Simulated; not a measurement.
Run report: CaSe, single-point calculation

CaSe (Pm-3m, 2 atoms in the cell), computed with DFT, PBE, plane waves, PAW, no spin polarisation.

The structure was made by swapping elements on the sites of another compound; it need not be a known phase.

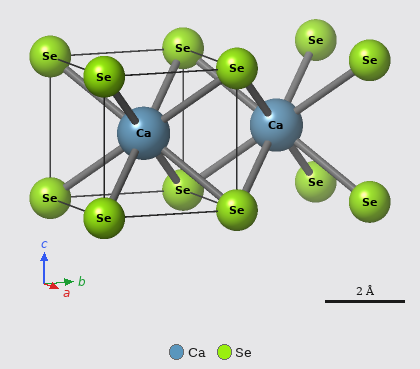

The input geometry (ball-and-stick view of the cell of the calculation, repeated 1 × 2 × 1, seen slightly off an axis).

## Input file
```yaml
crystal:
  lattice:
    - [3.6494928, 0.0, 0.0]
    - [0.0, 3.6494928, 0.0]
    - [0.0, 0.0, 3.6496773463]
  atoms:
    - { symbol: Ca, position: [0.5, 0.5, 0.5] }
    - { symbol: Se, position: [0.0, 0.0, 0.0] }
basis:
  ecutwfc: 420
  xc_grid: 4
kpoints:
  mp_grid: { grid: [8, 8, 8] }
hamiltonian:
  xc: pbe
scf:
  occupations: { method: gaussian, width: 0.02 }
output:
  forces: true
  eigenvalues: true
  stress: true
```

Run on 1 thread of Intel Xeon @ 2.80GHz (Skylake/Cascade Lake), 24 GiB of memory available, shared host.

Launch command:
```bash
dft run input.yaml --threads 1 --pin off --max-ram 2560MiB --backend cpu --events-out ev --progress --plain --runs-dir out
```

## Log
```
Engine: dft, x86_64-unknown-linux-gnu
Pseudopotentials: kind: paw
Pseudopotential: Ca, paw, valence charge 10, recommended cutoff 420 eV (normal), Ca.paw
Pseudopotential: Se, paw, valence charge 16, recommended cutoff 420 eV (normal), Se.paw
Functional definition: PBE
  parameter kappa = 0.804
  parameter beta = 0.06672455060314922
  exchange = pbe_x(kappa = kappa, mu = beta*pi^2/3)
  correlation = pbe_c(beta = beta)
Crystal: 2 atoms, lattice volume = 48.609 Å³
Basis set: ecut = 420 eV, 949 PW (Γ), exchange–correlation on 100×100×100 points (64 copies of the dense FFT grid, shifted against one another)
Bands: 17, of which v1, the nominal top of the filled ones, is band 13 counted from 1 (12 counted from 0)
Symmetry: 16 space group operations
Space group: P4/mmm (ITA 123), of the structure as read, at distance tolerance 3.6e-5 Å
k-points: 75 of 512
Non-local potential: Ca, projectors of the file, l = 0: 3, l = 1: 2, l = 2: 2
Non-local potential: Se, projectors of the file, l = 0: 2, l = 1: 2, l = 2: 3, l = 3: 1
PAW form: soft (Blöchl's): semilocal exchange-correlation on the pseudo side does not see the compensation charge
PAW one-centre angular grid: Ca, 110 points (default); XC on 64 Gauss nodes
PAW one-centre angular grid: Se, 590 points (default); XC on 64 Gauss nodes
Initial density: superposition of atomic densities (neutral atoms: chi_scale 0, normalization atom), corrected by the library's trained network
Initial wavefunctions: pseudopotential atomic-orbital guess
Functional: x = pbe(κ = 0.804, μ = 0.2195149727645171), c = pbe(β = 0.06672455060314922)
SCF iter   1: F=—  HF=-7289.317065 eV  |F-HF|=—  |Δ(HF+E_count)|=         —  Δρ=1.14e-3  dr2=5.71e-4  ethr=1.77e-3  ⟨swp⟩=7.2  Hψ=7334  notcnv=0
preconditioner: auto → Resta (q_TF=auto, 2.458 Å⁻¹)  ε∞=4.4  [insulator: Δε(μ)=0.761 eV  Ē_g=8.206 eV  σ=0.020 eV  W_gap=1.00  n_scr=18 (ndim 8)  ℏωp=15.1 eV  f_vac=0.000  D(μ)=0.00/eV (n_scr^D=0)  ε∞_Penn≈4.4]
SCF iter   2: F=—  HF=-7289.317073 eV  |F-HF|=—  |Δ(HF+E_count)|=   7.88e-6  Δρ=7.30e-4  dr2=3.36e-4  ethr=2.20e-6  ⟨swp⟩=2.0  Hψ=2369  notcnv=0
SCF iter   3: F=—  HF=-7289.317209 eV  |F-HF|=—  |Δ(HF+E_count)|=   1.36e-4  Δρ=5.55e-4  dr2=2.52e-4  ethr=1.29e-6  ⟨swp⟩=2.9  Hψ=2548  notcnv=0
SCF iter   4: F=—  HF=-7289.317121 eV  |F-HF|=—  |Δ(HF+E_count)|=   8.80e-5  Δρ=2.34e-4  dr2=4.18e-5  ethr=9.69e-7  ⟨swp⟩=2.3  Hψ=1738  notcnv=0
SCF iter   5: F=—  HF=-7289.317106 eV  |F-HF|=—  |Δ(HF+E_count)|=   1.50e-5  Δρ=6.16e-5  dr2=2.94e-6  ethr=1.61e-7  ⟨swp⟩=2.0  Hψ=1489  notcnv=0
SCF iter   6: F=—  HF=-7289.317105 eV  |F-HF|=—  |Δ(HF+E_count)|=   8.67e-7  Δρ=1.34e-5  dr2=1.72e-7  ethr=1.13e-8  ⟨swp⟩=2.5  Hψ=1867  notcnv=0
SCF iter   7: F=-7289.317105 eV  HF=-7289.317105 eV  |F-HF|=2.33e-8  |Δ(HF+E_count)|=   3.88e-8  Δρ=4.73e-6  dr2=2.39e-8  ethr=3.85e-10  ⟨swp⟩=4.4  Hψ=4262  notcnv=0
SCF 1 converged in 7 iterations: F = -7289.317105 eV  dr2 = 2.39e-8
  greatest PAW one-centre occupation: 1.000 electrons in one spin orbital (limit 2), on the Se atom at site 1 (counted from 0), in its partial waves of l = 2
SCF converged after 7 iterations
Free energy (F): -7289.317105 eV
Harris-Foulkes:  -7289.317105 eV  (|F-HF|=2.33e-8)
Internal energy: -7289.317105 eV  (E = F + TS)
E sigma→0 (E₀):  -7289.317105 eV
Fermi energy:    9.469585 eV
--- Per-component energies (eV) ---
  E_band       = -487.916331
  E_kinetic    = 397.946952
  E_local      = -3049.634236  (includes V_loc(G=0)·N_el)
  E_nonlocal   = -532.999441
  E_hartree    = 1406.505358
  E_xc         = -243.036722
  E_vxc        = -271.499108  (∫ρ·V_xc dr)
  E_paw        = -2769.164020  (= ΣΔE_a)
  E_vpaw       = 155.264255  (= ΣTr[D̂ρ^β])
  E_aug_tail   = -0.000593  (compensation charges beyond the density's cutoff)
  E_ewald      = -2498.934405
  E_smearing   = -0.000000  (= −TS)
  E_closure    = -0.000000  (closes the sum)
  Σ components = -7289.317105   (vs F -7289.317105, Δ=0.00e0)
--- Forces (eV/Å), atoms counted from 1 ---
  atom   1  Ca     0.00000000     0.00000000     0.00000000
  atom   2  Se    -0.00000000    -0.00000000     0.00000000
  max |Σ_I F_I| component: 2.06e-29 eV/Å
--- Stress (GPa, compression-positive) ---
        0.019588       0.000000       0.000000
        0.000000       0.019588       0.000000
        0.000000       0.000000       0.011805
  P = ⅓ Tr σ = 0.0170 GPa (0.170 kbar)
--- Band table (eV; the first three rows and the last of 75) ---
  k-point 0: bands = ["-37.7034", "-37.7034", "-37.7034", "-37.7016", "-37.7016", "-32.2748", "-13.2106", "-13.2106", "-13.2106", "-3.8994", "8.2211", "8.2218", "8.2218", "10.1989", "10.1990", "11.0947", "13.4334"]
  k-point 1: bands = ["-37.7034", "-37.7034", "-37.7034", "-37.7016", "-37.7015", "-32.2731", "-13.2365", "-13.2082", "-13.2082", "-3.8072", "7.1723", "8.1991", "8.1991", "10.3035", "10.6958", "11.9400", "13.4676"]
  k-point 2: bands = ["-37.7035", "-37.7035", "-37.7034", "-37.7016", "-37.7011", "-32.2689", "-13.2984", "-13.2023", "-13.2023", "-3.5695", "5.7010", "8.1417", "8.1417", "10.5866", "11.5251", "13.2910", "13.5519"]
  k-point 74: bands = ["-37.7039", "-37.7039", "-37.7039", "-37.7000", "-37.7000", "-32.2404", "-13.3220", "-13.3220", "-13.3219", "-2.3334", "5.4468", "5.4468", "5.4468", "12.9188", "12.9188", "12.9188", "14.4595"]
```

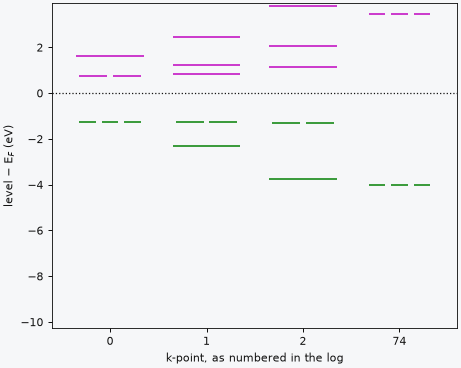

Kohn–Sham levels near the Fermi level (dotted) at the few k-points that the log prints; levels within 0.02 eV of each other stand side by side. Among these points the highest filled and lowest empty levels are 1.98 eV apart; the gap on the full mesh, 0.79 eV, has an edge at a point that isn't printed.

## Summary

| quantity | value |
| --- | --- |
| outcome | converged |
| space group (tolerance 0.01 Å) | Pm-3m (221) |
| electrons treated | 26 |
| free energy | −7289.3171 eV |
| Fermi energy | 9.470 eV |
| gap on the k-point mesh | 0.79 eV |
| pressure | 0.02 GPa |
| largest force (length of the vector) | under 0.001 eV/Å |
| wall time | 3.1 s |
| peak memory | 0.43 GiB |

## Remarks

Settings chosen away from the usual ones: basis.xc_grid set to 4.
